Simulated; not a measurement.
Si$_{2}$H$_{5}$Cl$_{2}$F: several calculations on one system

## 1. Relaxation

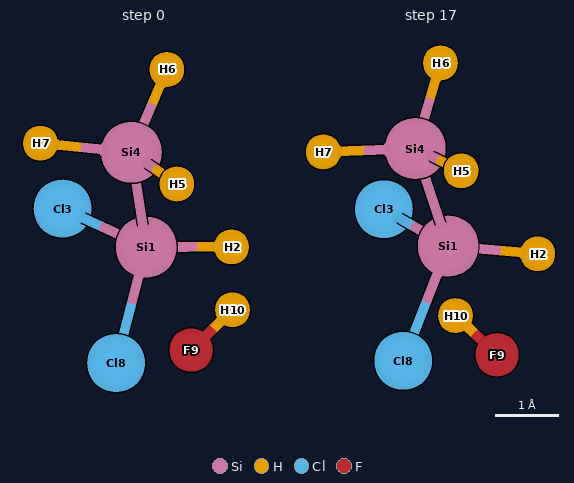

The structure of Si2H5Cl2F before (left) and after (right) a relaxation, at one scale.

Style: ball-and-stick. Shown from a free direction.

The run was meant to prepare an end point of a later path (reaction) calculation, from a guessed geometry; whether the relaxed structure still is that end point isn't judged here.

Method: RKS PBE0-D4/def2-SVP.

Input file:
```yaml
crystal:
  periodic: [false, false, false]
  atoms:
    - { symbol: Si, position_ang: [-0.043818, 0.07346, -0.053143] }
    - { symbol: H, position_ang: [-0.180096, -0.102622, 1.402492] }
    - { symbol: Cl, position_ang: [1.94469, 0.361996, -0.52685] }
    - { symbol: Si, position_ang: [-1.162262, 1.973412, -0.820607] }
    - { symbol: H, position_ang: [-2.638035, 1.750362, -0.76642] }
    - { symbol: H, position_ang: [-0.804541, 3.141725, 0.040418] }
    - { symbol: H, position_ang: [-0.73853, 2.23632, -2.227311] }
    - { symbol: Cl, position_ang: [-0.858483, -1.523728, -1.066649] }
    - { symbol: F, position_ang: [1.162325, -2.064152, 1.293881] }
    - { symbol: H, position_ang: [0.974349, -1.455974, 1.960287] }
basis:
  gaussian: { orbitals: def2-SVP }
hamiltonian:
  xc: pbe0
  dispersion: d4
relax:
  f_tol: 0.03
  max_steps: 50
output:
  orbitals: {}
```

Command:
```bash
dft run input.yaml --threads 2 --pin off --max-ram 3072MiB --backend cpu --events-out ev --progress --plain --runs-dir out
```

Question: What changed between the two?

Answer: The energy falls by 0.234 eV in 14 accepted moves (17 points after the start). The largest force component goes from 0.53 to 0.022 eV/Å. The line search rejected the trial steps at points 3, 7, 13 of the run, counted from 0. H10 moves most after the best rigid fit: 1.11 Å. Largest moves by element: H 1.11 Å, Cl 0.56 Å, F 0.40 Å, Si 0.30 Å. Among the contacts that change: Si1–Cl3 2.064 → 2.097 Å, Si1–H2 1.473 → 1.483 Å, F9–H10 0.922 → 0.927 Å. Bond angles that change, for instance: H2–Si1–Si4 112.2° → 116.6°, Cl3–Si1–Cl8 112.1° → 108.8°, H2–Si1–Cl3 109.4° → 107.0°. Cost: 56 s on 2 threads of Arm Neoverse V2 (shared host), peak memory 0.26 GiB.

## 2. Relaxation

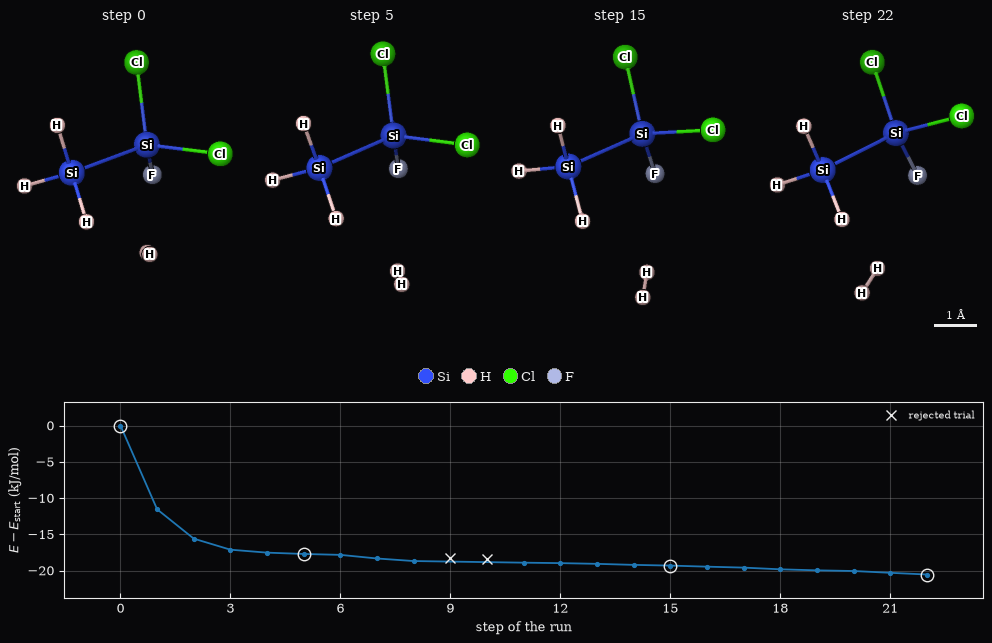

Frames of a relaxation of Si2H5Cl2F, marked on the history of the run. Style: ball-and-stick. Shown at a tilt.

The run was meant to prepare an end point of a later path (reaction) calculation, from a guessed geometry; whether the relaxed structure still is that end point isn't judged here.

All numbers below come from RKS PBE0-D4/def2-SVP.

Input
```yaml
crystal:
  periodic: [false, false, false]
  atoms:
    - { symbol: Si, position_ang: [0.197623, -0.473138, -0.527378] }
    - { symbol: H, position_ang: [0.482838, 0.695932, 1.857619] }
    - { symbol: Cl, position_ang: [2.214541, -0.09621, -0.548397] }
    - { symbol: Si, position_ang: [-1.062176, 1.495351, -0.500538] }
    - { symbol: H, position_ang: [-2.421889, 1.193328, 0.036651] }
    - { symbol: H, position_ang: [-0.395571, 2.533107, 0.337753] }
    - { symbol: H, position_ang: [-1.160047, 1.963776, -1.913523] }
    - { symbol: Cl, position_ang: [-0.281477, -1.499575, -2.245936] }
    - { symbol: F, position_ang: [-0.106448, -1.498524, 0.670577] }
    - { symbol: H, position_ang: [0.188206, 0.076752, 2.069274] }
basis:
  gaussian: { orbitals: def2-SVP }
hamiltonian:
  xc: pbe0
  dispersion: d4
relax:
  f_tol: 0.03
  max_steps: 50
output:
  orbitals: {}
```

Launched with:
```bash
dft run input.yaml --threads 2 --pin off --max-ram 3072MiB --backend cpu --events-out ev --progress --plain --runs-dir out
```

What happens along the run?

Answer. The energy falls by 20.5 kJ/mol in 20 accepted moves (22 points after the start). Largest force component: 1.6 eV/Å at the start, 0.011 eV/Å at the end. The line search rejected the trial steps at points 9, 10 of the run, counted from 0. The forces were under the threshold at step 5 (counted from 0), but the run went on from there. The atom that moves furthest after the best rigid fit is H2 (1.36 Å). By element the largest moves are H 1.36 Å, Cl 1.00 Å, F 0.68 Å, Si 0.35 Å. Among the contacts that change: H2–H10 0.718 → 0.761 Å, Si1–F9 1.606 → 1.620 Å, Si1–Si4 2.337 → 2.329 Å, Si1–Cl8 2.058 → 2.051 Å. Bond angles that change, for instance: Si4–Si1–F9 115.3° → 111.6°, Si4–Si1–Cl8 107.7° → 110.8°. Among other motions, groups turn about Si1–Si4 by about 20°. From step 0 to 5: H2 moves most (0.74 Å), energy −17.7 kJ/mol. From step 5 to 15: H and Cl atoms move most (0.44 Å), energy −1.60 kJ/mol. From step 15 to 22: H2 moves most (0.66 Å), energy −1.23 kJ/mol.

## 3. Path

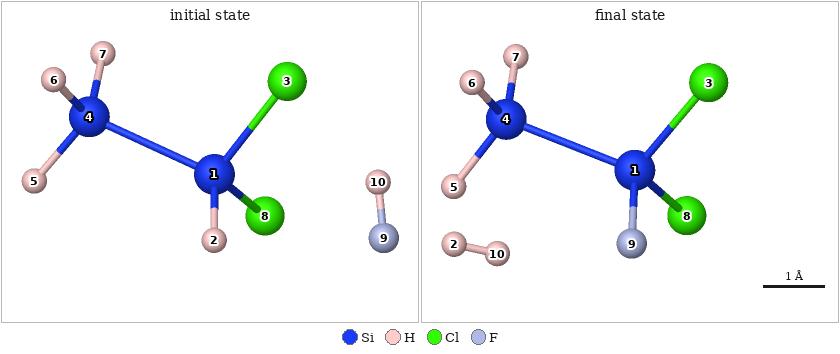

The two relaxed end points of a path for Si₂H₅Cl₂F, made up at the start of Si$_{2}$H$_{4}$Cl$_{2}$ and HF. A ball-and-stick model, seen from a free direction.

All numbers below come from RKS PBE0-D4/def2-SVP.

Settings: 7 movable images; climbing image; force threshold 0.05 eV/Å; iteration limit 43.

Start:
```xyz
10

Si   -0.3039    0.1217    0.0801
H    -0.7013   -0.1494    1.4832
Cl    1.7829    0.3230    0.0635
Si   -1.1787    2.0532   -0.8994
H    -2.6699    1.9748   -0.8874
H    -0.7278    3.2537   -0.1345
H    -0.6809    2.1208   -2.3039
Cl   -0.8250   -1.4797   -1.1056
F     1.1924   -2.2128    1.6759
H     1.7678   -1.6145    1.2642
```

End:
```xyz
10

Si    0.4545   -0.4168   -0.8235
H    -0.6961    0.5649    2.8757
Cl    2.3814    0.0794   -1.3192
Si   -0.8702    1.4840   -0.5836
H    -2.2336    1.0731   -0.1400
H    -0.2452    2.4042    0.4087
H    -0.9373    2.1358   -1.9242
Cl   -0.3109   -1.6625   -2.2615
F     0.5239   -1.2713    0.5506
H    -0.4109   -0.0001    2.4530
```

Q: Predict the minimum-energy path and its barrier.

A: The energy climbs by 32.4 kcal/mol to image 4 and then falls by 55.2 kcal/mol, so the end point sits at −22.8 kcal/mol. Breaking: F9–H10 (0.93 → 1.16 at the top → 2.47 Å), Si1–H2 (1.48 → 1.72 at the top → 4.00 Å). Forming: H2–H10 (2.88 → 1.02 at the top → 0.76 Å), Si1–F9 (3.20 → 1.91 at the top → 1.62 Å). The band converged in 18 iterations, with a climbing image at the top. At the top, the vibrational analysis gives one imaginary mode (1091i cm⁻¹), as a transition state must have.

Energies of the converged images:

| image | path (Å) | E (kcal/mol) |
| --- | --- | --- |
| 0 | 0.00 | 0.0 |
| 1 | 0.85 | 2.0 |
| 2 | 1.69 | 4.0 |
| 3 | 2.54 | 10.2 |
| 4 | 3.38 | 32.4 |
| 5 | 4.16 | 1.8 |
| 6 | 4.94 | -15.2 |
| 7 | 5.73 | -21.9 |
| 8 | 6.51 | -22.8 |

The geometry at the top of the path:

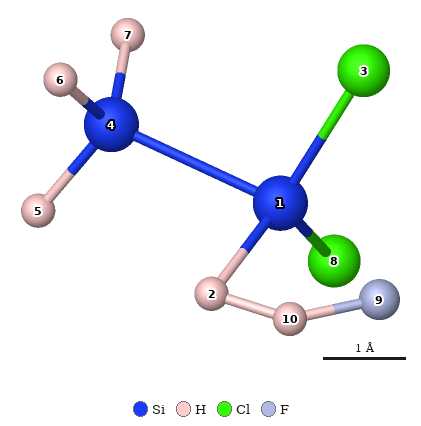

Limits of the set-up: the start holds two separate molecules, 2.3 Å apart at their closest, whose relative position is a soft coordinate.
